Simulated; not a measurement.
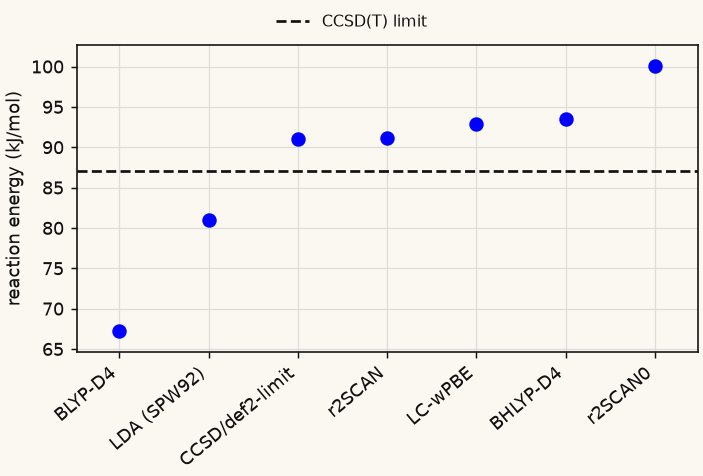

Electronic reaction energy of LiI ([Li][I]) + C₃H₁₀OSi (C[Si](C)(C)O) → C₃H₉LiOSi ([Li][O][Si](C)(C)C) + HI (I) (SMILES in brackets) at several levels (functionals in def2-TZVPP unless a basis is named), isolated molecules at PBE0-D4 triple-zeta geometries, minima by their frequencies, no zero-point or thermal terms. The line is frozen-core CCSD(T) at the basis limit (MP2 extrapolated from triple and quadruple zeta, plus CCSD(T) less MP2 in a smaller set). No dispersion term is added to r2SCAN, LC-wPBE and r2SCAN0. Core potentials past Kr. The limit lies 5.9 kJ/mol from CCSD(T)/def2-TZVPP, so the line itself is uncertain by a part of that.

### Which level comes closest to the line (CCSD(T) limit), and which misses most?

Closest CCSD/def2-limit (91.0 kJ/mol), against 87.1 kJ/mol; farthest BLYP-D4 (67.3 kJ/mol).

### What range do the values span, the line included?

From 67.3 kJ/mol (BLYP-D4) to 100.0 kJ/mol (r2SCAN0).

Note: outer-core shells are correlated without core-valence functions, which makes the correlated values less sure; spin-orbit coupling is left out, and with I it can shift these values.
